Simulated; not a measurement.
## AlH$_{3}$ClOF: molecular dynamics (part 1 of 4)

The run: molecular dynamics of AlH$_{3}$ClOF. Method and program: RKS PBE/def2-SVP.

It belongs to a series of runs on one base structure; here: dynamics from the highest image of the converged band. Figures and captions count atoms from 1; the log counts them from 0 in places.

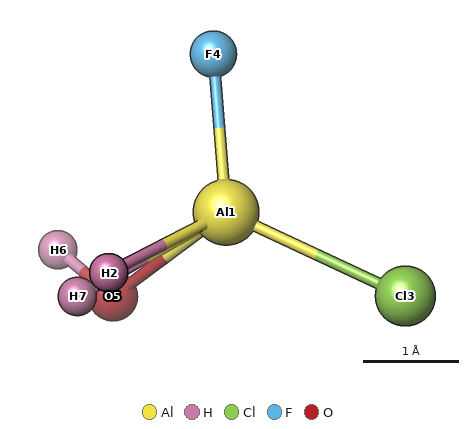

The structure as given in the input (ball-and-stick view, seen at a tilt; atoms are numbered from 1 in the order of the input). Sticks mark near contacts.

### Input file
```yaml
crystal:
  periodic: [false, false, false]
  atoms:
    - { symbol: Al, position_ang: [0.153612, -0.275954, -0.070537] }
    - { symbol: H, position_ang: [0.156275, -0.030565, 1.67805] }
    - { symbol: Cl, position_ang: [1.825985, 0.549694, -1.03593] }
    - { symbol: F, position_ang: [-1.380761, -0.032858, -0.700607] }
    - { symbol: O, position_ang: [0.348694, -1.973127, 0.640804] }
    - { symbol: H, position_ang: [-0.372197, -2.63081, 0.584384] }
    - { symbol: H, position_ang: [0.199293, -1.08488, 1.539436] }
basis:
  gaussian: { orbitals: def2-SVP }
hamiltonian:
  xc: pbe
md:
  timestep: 0.5
  n_steps: 200
  ensemble: nve
  temperature: 100.0
  initial_velocities: maxwell_boltzmann
  seed: 10517
```

Hardware: 1 thread of Arm Neoverse V2, 24 GiB of memory available, shared host.

Launched with:
```bash
dft run input.yaml --threads 1 --pin off --max-ram 2048MiB --backend cpu --events-out ev --progress --plain --runs-dir out
```

### The program's output
```
Engine: dft, aarch64-unknown-linux-gnu
Functional definition: PBE
  parameter kappa = 0.804
  parameter beta = 0.06672455060314922
  exchange = pbe_x(kappa = kappa, mu = beta*pi^2/3)
  correlation = pbe_c(beta = beta)
853 factors; their error is unknown
mean field evaluation 1: about -23906.3192 eV, gradient 6.2e1 eV
mean field evaluation 2: about -23876.2981 eV, gradient 1.4e2 eV
mean field evaluation 4: about -23912.7068 eV, gradient 6.0e0 eV
mean field evaluation 8: about -23912.7903 eV, gradient 1.7e-1 eV
mean field evaluation 16: about -23912.7444 eV, gradient 4.8e-5 eV
mean field -23912.74443250 eV, -878.7771492540 hartree, gradient 4.8e-5 eV, S^2 0.000000; 0 other end points of the search recorded, 0 dependent functions left out
the calculation of the forces begins
reference -23912.74446993 eV, -878.7771506295 hartree; 25, 25 occupied and 54, 54 virtual orbitals, 853 factors
md step     0: t =     0.00 fs  T =   100.0 K  F+E_penalty+E_count = -23912.74443250 eV  E_kin = 0.064630 eV  conserved = -23912.67980250 eV  (25 SCF iters)
these checks for a lower state are left out or cut short: starts, cluster_reference, orbital_swaps, neighbouring_geometries, increment
853 factors; their error is unknown
mean field -23912.74240368 eV, -878.7770746963 hartree, gradient 5.3e-6 eV, S^2 0.000000; 0 other end points of the search recorded, 0 dependent functions left out
the calculation of the forces begins
reference -23912.74244112 eV, -878.7770760720 hartree; 25, 25 occupied and 54, 54 virtual orbitals, 853 factors
md step     1: t =     0.50 fs  T =    96.9 K  F+E_penalty+E_count = -23912.74240368 eV  E_kin = 0.062644 eV  conserved = -23912.67976016 eV  (30 SCF iters)
[... from here on the SCF iterations and repeated set-up lines of each step are left out, up to the last step ...]
md step     2: t =     1.00 fs  T =    88.5 K  F+E_penalty+E_count = -23912.73681395 eV  E_kin = 0.057187 eV  conserved = -23912.67962666 eV  (30 SCF iters)
md step     3: t =     1.50 fs  T =    77.8 K  F+E_penalty+E_count = -23912.72975423 eV  E_kin = 0.050292 eV  conserved = -23912.67946186 eV  (30 SCF iters)
md step     4: t =     2.00 fs  T =    68.7 K  F+E_penalty+E_count = -23912.72376512 eV  E_kin = 0.044414 eV  conserved = -23912.67935129 eV  (30 SCF iters)
md step     5: t =     2.50 fs  T =    63.7 K  F+E_penalty+E_count = -23912.72054808 eV  E_kin = 0.041198 eV  conserved = -23912.67935022 eV  (30 SCF iters)
md step     6: t =     3.00 fs  T =    63.0 K  F+E_penalty+E_count = -23912.72013533 eV  E_kin = 0.040691 eV  conserved = -23912.67944469 eV  (30 SCF iters)
md step     7: t =     3.50 fs  T =    64.3 K  F+E_penalty+E_count = -23912.72109598 eV  E_kin = 0.041533 eV  conserved = -23912.67956341 eV  (30 SCF iters)
md step     8: t =     4.00 fs  T =    64.9 K  F+E_penalty+E_count = -23912.72160310 eV  E_kin = 0.041973 eV  conserved = -23912.67963034 eV  (30 SCF iters)
md step     9: t =     4.50 fs  T =    63.4 K  F+E_penalty+E_count = -23912.72059443 eV  E_kin = 0.040984 eV  conserved = -23912.67961041 eV  (30 SCF iters)
md step    10: t =     5.00 fs  T =    60.1 K  F+E_penalty+E_count = -23912.71833585 eV  E_kin = 0.038817 eV  conserved = -23912.67951878 eV  (30 SCF iters)
md step    11: t =     5.50 fs  T =    57.0 K  F+E_penalty+E_count = -23912.71621884 eV  E_kin = 0.036818 eV  conserved = -23912.67940106 eV  (30 SCF iters)
md step    12: t =     6.00 fs  T =    56.9 K  F+E_penalty+E_count = -23912.71606760 eV  E_kin = 0.036760 eV  conserved = -23912.67930754 eV  (30 SCF iters)
md step    13: t =     6.50 fs  T =    62.0 K  F+E_penalty+E_count = -23912.71934961 eV  E_kin = 0.040074 eV  conserved = -23912.67927542 eV  (30 SCF iters)
md step    14: t =     7.00 fs  T =    73.1 K  F+E_penalty+E_count = -23912.72657949 eV  E_kin = 0.047258 eV  conserved = -23912.67932141 eV  (30 SCF iters)
md step    15: t =     7.50 fs  T =    89.2 K  F+E_penalty+E_count = -23912.73705660 eV  E_kin = 0.057618 eV  conserved = -23912.67943814 eV  (29 SCF iters)
md step    16: t =     8.00 fs  T =   107.4 K  F+E_penalty+E_count = -23912.74898985 eV  E_kin = 0.069395 eV  conserved = -23912.67959525 eV  (26 SCF iters)
md step    17: t =     8.50 fs  T =   124.2 K  F+E_penalty+E_count = -23912.76000054 eV  E_kin = 0.080258 eV  conserved = -23912.67974299 eV  (29 SCF iters)
md step    18: t =     9.00 fs  T =   136.3 K  F+E_penalty+E_count = -23912.76792338 eV  E_kin = 0.088098 eV  conserved = -23912.67982517 eV  (28 SCF iters)
md step    19: t =     9.50 fs  T =   142.2 K  F+E_penalty+E_count = -23912.77168155 eV  E_kin = 0.091878 eV  conserved = -23912.67980362 eV  (28 SCF iters)
md step    20: t =    10.00 fs  T =   142.6 K  F+E_penalty+E_count = -23912.77185117 eV  E_kin = 0.092166 eV  conserved = -23912.67968521 eV  (27 SCF iters)
md step    21: t =    10.50 fs  T =   140.8 K  F+E_penalty+E_count = -23912.77051868 eV  E_kin = 0.090991 eV  conserved = -23912.67952765 eV  (28 SCF iters)
md step    22: t =    11.00 fs  T =   140.7 K  F+E_penalty+E_count = -23912.77036648 eV  E_kin = 0.090958 eV  conserved = -23912.67940870 eV  (28 SCF iters)
md step    23: t =    11.50 fs  T =   145.6 K  F+E_penalty+E_count = -23912.77347936 eV  E_kin = 0.094108 eV  conserved = -23912.67937099 eV  (28 SCF iters)
md step    24: t =    12.00 fs  T =   156.7 K  F+E_penalty+E_count = -23912.78066427 eV  E_kin = 0.101266 eV  conserved = -23912.67939860 eV  (28 SCF iters)
md step    25: t =    12.50 fs  T =   173.6 K  F+E_penalty+E_count = -23912.79164532 eV  E_kin = 0.112200 eV  conserved = -23912.67944517 eV  (28 SCF iters)
md step    26: t =    13.00 fs  T =   195.3 K  F+E_penalty+E_count = -23912.80573492 eV  E_kin = 0.126252 eV  conserved = -23912.67948280 eV  (27 SCF iters)
md step    27: t =    13.50 fs  T =   220.9 K  F+E_penalty+E_count = -23912.82229318 eV  E_kin = 0.142779 eV  conserved = -23912.67951439 eV  (28 SCF iters)
md step    28: t =    14.00 fs  T =   249.4 K  F+E_penalty+E_count = -23912.84074578 eV  E_kin = 0.161194 eV  conserved = -23912.67955204 eV  (28 SCF iters)
md step    29: t =    14.50 fs  T =   279.8 K  F+E_penalty+E_count = -23912.86044228 eV  E_kin = 0.180847 eV  conserved = -23912.67959538 eV  (28 SCF iters)
md step    30: t =    15.00 fs  T =   311.0 K  F+E_penalty+E_count = -23912.88066119 eV  E_kin = 0.201028 eV  conserved = -23912.67963290 eV  (28 SCF iters)
md step    31: t =    15.50 fs  T =   342.1 K  F+E_penalty+E_count = -23912.90075691 eV  E_kin = 0.221099 eV  conserved = -23912.67965756 eV  (28 SCF iters)
md step    32: t =    16.00 fs  T =   372.3 K  F+E_penalty+E_count = -23912.92026223 eV  E_kin = 0.240591 eV  conserved = -23912.67967147 eV  (28 SCF iters)
md step    33: t =    16.50 fs  T =   401.0 K  F+E_penalty+E_count = -23912.93887566 eV  E_kin = 0.259198 eV  conserved = -23912.67967799 eV  (28 SCF iters)
md step    34: t =    17.00 fs  T =   428.2 K  F+E_penalty+E_count = -23912.95644055 eV  E_kin = 0.276769 eV  conserved = -23912.67967112 eV  (28 SCF iters)
md step    35: t =    17.50 fs  T =   454.0 K  F+E_penalty+E_count = -23912.97306124 eV  E_kin = 0.293427 eV  conserved = -23912.67963408 eV  (26 SCF iters)
md step    36: t =    18.00 fs  T =   479.3 K  F+E_penalty+E_count = -23912.98935587 eV  E_kin = 0.309800 eV  conserved = -23912.67955547 eV  (29 SCF iters)
md step    37: t =    18.50 fs  T =   506.2 K  F+E_penalty+E_count = -23913.00659866 eV  E_kin = 0.327143 eV  conserved = -23912.67945594 eV  (29 SCF iters)
md step    38: t =    19.00 fs  T =   536.8 K  F+E_penalty+E_count = -23913.02636251 eV  E_kin = 0.346959 eV  conserved = -23912.67940380 eV  (28 SCF iters)
md step    39: t =    19.50 fs  T =   572.5 K  F+E_penalty+E_count = -23913.04947272 eV  E_kin = 0.369984 eV  conserved = -23912.67948823 eV  (28 SCF iters)
md step    40: t =    20.00 fs  T =   611.1 K  F+E_penalty+E_count = -23913.07471713 eV  E_kin = 0.394973 eV  conserved = -23912.67974445 eV  (27 SCF iters)
md step    41: t =    20.50 fs  T =   647.3 K  F+E_penalty+E_count = -23913.09842447 eV  E_kin = 0.418344 eV  conserved = -23912.68008066 eV  (28 SCF iters)
md step    42: t =    21.00 fs  T =   674.1 K  F+E_penalty+E_count = -23913.11593452 eV  E_kin = 0.435648 eV  conserved = -23912.68028675 eV  (28 SCF iters)
md step    43: t =    21.50 fs  T =   687.8 K  F+E_penalty+E_count = -23913.12471491 eV  E_kin = 0.444543 eV  conserved = -23912.68017158 eV  (28 SCF iters)
md step    44: t =    22.00 fs  T =   692.1 K  F+E_penalty+E_count = -23913.12703317 eV  E_kin = 0.447274 eV  conserved = -23912.67975962 eV  (28 SCF iters)
md step    45: t =    22.50 fs  T =   696.3 K  F+E_penalty+E_count = -23913.12937181 eV  E_kin = 0.450021 eV  conserved = -23912.67935039 eV  (28 SCF iters)
md step    46: t =    23.00 fs  T =   709.7 K  F+E_penalty+E_count = -23913.13793845 eV  E_kin = 0.458656 eV  conserved = -23912.67928197 eV  (28 SCF iters)
md step    47: t =    23.50 fs  T =   733.7 K  F+E_penalty+E_count = -23913.15378278 eV  E_kin = 0.474191 eV  conserved = -23912.67959177 eV  (29 SCF iters)
md step    48: t =    24.00 fs  T =   761.6 K  F+E_penalty+E_count = -23913.17222683 eV  E_kin = 0.492222 eV  conserved = -23912.68000462 eV  (29 SCF iters)
md step    49: t =    24.50 fs  T =   783.8 K  F+E_penalty+E_count = -23913.18683610 eV  E_kin = 0.506601 eV  conserved = -23912.68023502 eV  (29 SCF iters)
md step    50: t =    25.00 fs  T =   794.6 K  F+E_penalty+E_count = -23913.19372659 eV  E_kin = 0.513521 eV  conserved = -23912.68020607 eV  (29 SCF iters)
md step    51: t =    25.50 fs  T =   793.7 K  F+E_penalty+E_count = -23913.19296351 eV  E_kin = 0.512957 eV  conserved = -23912.68000689 eV  (29 SCF iters)
md step    52: t =    26.00 fs  T =   785.5 K  F+E_penalty+E_count = -23913.18739656 eV  E_kin = 0.507636 eV  conserved = -23912.67976014 eV  (29 SCF iters)
md step    53: t =    26.50 fs  T =   775.6 K  F+E_penalty+E_count = -23913.18080555 eV  E_kin = 0.501256 eV  conserved = -23912.67954909 eV  (29 SCF iters)
md step    54: t =    27.00 fs  T =   769.1 K  F+E_penalty+E_count = -23913.17650543 eV  E_kin = 0.497080 eV  conserved = -23912.67942549 eV  (26 SCF iters)
md step    55: t =    27.50 fs  T =   769.0 K  F+E_penalty+E_count = -23913.17642904 eV  E_kin = 0.496992 eV  conserved = -23912.67943705 eV  (29 SCF iters)
md step    56: t =    28.00 fs  T =   774.8 K  F+E_penalty+E_count = -23913.18035430 eV  E_kin = 0.500732 eV  conserved = -23912.67962223 eV  (28 SCF iters)
md step    57: t =    28.50 fs  T =   782.1 K  F+E_penalty+E_count = -23913.18541483 eV  E_kin = 0.505466 eV  conserved = -23912.67994845 eV  (28 SCF iters)
md step    58: t =    29.00 fs  T =   783.7 K  F+E_penalty+E_count = -23913.18678125 eV  E_kin = 0.506534 eV  conserved = -23912.68024764 eV  (28 SCF iters)
md step    59: t =    29.50 fs  T =   773.7 K  F+E_penalty+E_count = -23913.18031546 eV  E_kin = 0.500050 eV  conserved = -23912.68026509 eV  (28 SCF iters)
md step    60: t =    30.00 fs  T =   752.6 K  F+E_penalty+E_count = -23913.16626696 eV  E_kin = 0.486382 eV  conserved = -23912.67988464 eV  (27 SCF iters)
md step    61: t =    30.50 fs  T =   729.3 K  F+E_penalty+E_count = -23913.15067060 eV  E_kin = 0.471315 eV  conserved = -23912.67935553 eV  (28 SCF iters)
md step    62: t =    31.00 fs  T =   715.3 K  F+E_penalty+E_count = -23913.14147234 eV  E_kin = 0.462327 eV  conserved = -23912.67914554 eV  (28 SCF iters)
md step    63: t =    31.50 fs  T =   715.4 K  F+E_penalty+E_count = -23913.14177286 eV  E_kin = 0.462334 eV  conserved = -23912.67943861 eV  (27 SCF iters)
md step    64: t =    32.00 fs  T =   723.0 K  F+E_penalty+E_count = -23913.14721992 eV  E_kin = 0.467295 eV  conserved = -23912.67992482 eV  (28 SCF iters)
md step    65: t =    32.50 fs  T =   727.6 K  F+E_penalty+E_count = -23913.15040715 eV  E_kin = 0.470222 eV  conserved = -23912.68018480 eV  (28 SCF iters)
md step    66: t =    33.00 fs  T =   722.5 K  F+E_penalty+E_count = -23913.14706602 eV  E_kin = 0.466980 eV  conserved = -23912.68008635 eV  (27 SCF iters)
md step    67: t =    33.50 fs  T =   709.5 K  F+E_penalty+E_count = -23913.13830608 eV  E_kin = 0.458530 eV  conserved = -23912.67977622 eV  (28 SCF iters)
md step    68: t =    34.00 fs  T =   695.0 K  F+E_penalty+E_count = -23913.12865710 eV  E_kin = 0.449191 eV  conserved = -23912.67946591 eV  (28 SCF iters)
md step    69: t =    34.50 fs  T =   686.3 K  F+E_penalty+E_count = -23913.12287444 eV  E_kin = 0.443582 eV  conserved = -23912.67929276 eV  (28 SCF iters)
md step    70: t =    35.00 fs  T =   687.6 K  F+E_penalty+E_count = -23913.12370398 eV  E_kin = 0.444405 eV  conserved = -23912.67929933 eV  (28 SCF iters)
md step    71: t =    35.50 fs  T =   698.8 K  F+E_penalty+E_count = -23913.13108826 eV  E_kin = 0.451621 eV  conserved = -23912.67946722 eV  (28 SCF iters)
md step    72: t =    36.00 fs  T =   715.9 K  F+E_penalty+E_count = -23913.14240491 eV  E_kin = 0.462660 eV  conserved = -23912.67974464 eV  (28 SCF iters)
md step    73: t =    36.50 fs  T =   732.3 K  F+E_penalty+E_count = -23913.15334061 eV  E_kin = 0.473299 eV  conserved = -23912.68004157 eV  (26 SCF iters)
md step    74: t =    37.00 fs  T =   741.5 K  F+E_penalty+E_count = -23913.15943191 eV  E_kin = 0.479224 eV  conserved = -23912.68020800 eV  (27 SCF iters)
md step    75: t =    37.50 fs  T =   740.2 K  F+E_penalty+E_count = -23913.15844780 eV  E_kin = 0.478373 eV  conserved = -23912.68007521 eV  (27 SCF iters)
md step    76: t =    38.00 fs  T =   732.1 K  F+E_penalty+E_count = -23913.15278391 eV  E_kin = 0.473149 eV  conserved = -23912.67963473 eV  (27 SCF iters)
md step    77: t =    38.50 fs  T =   727.3 K  F+E_penalty+E_count = -23913.14923984 eV  E_kin = 0.470038 eV  conserved = -23912.67920179 eV  (28 SCF iters)
md step    78: t =    39.00 fs  T =   734.9 K  F+E_penalty+E_count = -23913.15418130 eV  E_kin = 0.474971 eV  conserved = -23912.67921000 eV  (28 SCF iters)
md step    79: t =    39.50 fs  T =   754.5 K  F+E_penalty+E_count = -23913.16735490 eV  E_kin = 0.487647 eV  conserved = -23912.67970787 eV  (28 SCF iters)
md step    80: t =    40.00 fs  T =   775.2 K  F+E_penalty+E_count = -23913.18128245 eV  E_kin = 0.501019 eV  conserved = -23912.68026367 eV  (28 SCF iters)
md step    81: t =    40.50 fs  T =   784.5 K  F+E_penalty+E_count = -23913.18746617 eV  E_kin = 0.507018 eV  conserved = -23912.68044798 eV  (28 SCF iters)
md step    82: t =    41.00 fs  T =   777.6 K  F+E_penalty+E_count = -23913.18279469 eV  E_kin = 0.502594 eV  conserved = -23912.68020021 eV  (29 SCF iters)
md step    83: t =    41.50 fs  T =   759.7 K  F+E_penalty+E_count = -23913.17074268 eV  E_kin = 0.490999 eV  conserved = -23912.67974392 eV  (27 SCF iters)
md step    84: t =    42.00 fs  T =   740.9 K  F+E_penalty+E_count = -23913.15819667 eV  E_kin = 0.478855 eV  conserved = -23912.67934193 eV  (28 SCF iters)
md step    85: t =    42.50 fs  T =   730.7 K  F+E_penalty+E_count = -23913.15139615 eV  E_kin = 0.472235 eV  conserved = -23912.67916144 eV  (28 SCF iters)
md step    86: t =    43.00 fs  T =   733.3 K  F+E_penalty+E_count = -23913.15319616 eV  E_kin = 0.473940 eV  conserved = -23912.67925579 eV  (27 SCF iters)
md step    87: t =    43.50 fs  T =   746.6 K  F+E_penalty+E_count = -23913.16212601 eV  E_kin = 0.482541 eV  conserved = -23912.67958527 eV  (27 SCF iters)
md step    88: t =    44.00 fs  T =   762.8 K  F+E_penalty+E_count = -23913.17301812 eV  E_kin = 0.492989 eV  conserved = -23912.68002958 eV  (27 SCF iters)
md step    89: t =    44.50 fs  T =   771.5 K  F+E_penalty+E_count = -23913.17899849 eV  E_kin = 0.498606 eV  conserved = -23912.68039252 eV  (27 SCF iters)
md step    90: t =    45.00 fs  T =   764.7 K  F+E_penalty+E_count = -23913.17465903 eV  E_kin = 0.494220 eV  conserved = -23912.68043935 eV  (26 SCF iters)
md step    91: t =    45.50 fs  T =   742.1 K  F+E_penalty+E_count = -23913.15964934 eV  E_kin = 0.479618 eV  conserved = -23912.68003087 eV  (27 SCF iters)
md step    92: t =    46.00 fs  T =   713.6 K  F+E_penalty+E_count = -23913.14051964 eV  E_kin = 0.461181 eV  conserved = -23912.67933819 eV  (26 SCF iters)
md step    93: t =    46.50 fs  T =   694.6 K  F+E_penalty+E_count = -23913.12781326 eV  E_kin = 0.448938 eV  conserved = -23912.67887481 eV  (27 SCF iters)
md step    94: t =    47.00 fs  T =   695.2 K  F+E_penalty+E_count = -23913.12839627 eV  E_kin = 0.449321 eV  conserved = -23912.67907496 eV  (27 SCF iters)
md step    95: t =    47.50 fs  T =   710.9 K  F+E_penalty+E_count = -23913.13926938 eV  E_kin = 0.459482 eV  conserved = -23912.67978689 eV  (27 SCF iters)
md step    96: t =    48.00 fs  T =   726.2 K  F+E_penalty+E_count = -23913.14978121 eV  E_kin = 0.469362 eV  conserved = -23912.68041936 eV  (27 SCF iters)
md step    97: t =    48.50 fs  T =   726.7 K  F+E_penalty+E_count = -23913.15020684 eV  E_kin = 0.469657 eV  conserved = -23912.68054971 eV  (27 SCF iters)
md step    98: t =    49.00 fs  T =   708.7 K  F+E_penalty+E_count = -23913.13821641 eV  E_kin = 0.458019 eV  conserved = -23912.68019731 eV  (27 SCF iters)
md step    99: t =    49.50 fs  T =   679.7 K  F+E_penalty+E_count = -23913.11894927 eV  E_kin = 0.439308 eV  conserved = -23912.67964081 eV  (27 SCF iters)
md step   100: t =    50.00 fs  T =   652.6 K  F+E_penalty+E_count = -23913.10094609 eV  E_kin = 0.421781 eV  conserved = -23912.67916495 eV  (28 SCF iters)
md step   101: t =    50.50 fs  T =   638.6 K  F+E_penalty+E_count = -23913.09167330 eV  E_kin = 0.412724 eV  conserved = -23912.67894917 eV  (27 SCF iters)
md step   102: t =    51.00 fs  T =   642.9 K  F+E_penalty+E_count = -23913.09455337 eV  E_kin = 0.415493 eV  conserved = -23912.67906021 eV  (27 SCF iters)
md step   103: t =    51.50 fs  T =   662.8 K  F+E_penalty+E_count = -23913.10782213 eV  E_kin = 0.428358 eV  conserved = -23912.67946417 eV  (27 SCF iters)
md step   104: t =    52.00 fs  T =   688.7 K  F+E_penalty+E_count = -23913.12510831 eV  E_kin = 0.445088 eV  conserved = -23912.68002045 eV  (27 SCF iters)
md step   105: t =    52.50 fs  T =   707.6 K  F+E_penalty+E_count = -23913.13779175 eV  E_kin = 0.457317 eV  conserved = -23912.68047458 eV  (26 SCF iters)
md step   106: t =    53.00 fs  T =   709.5 K  F+E_penalty+E_count = -23913.13908450 eV  E_kin = 0.458563 eV  conserved = -23912.68052171 eV  (27 SCF iters)
```

Time and hardware: the PBE/def2-SVP dynamics run behind this (7 atoms in its input) took 6.3 min of wall time on one thread of Arm Neoverse V2. The machine was shared, so the time is rough. The program was a development build.
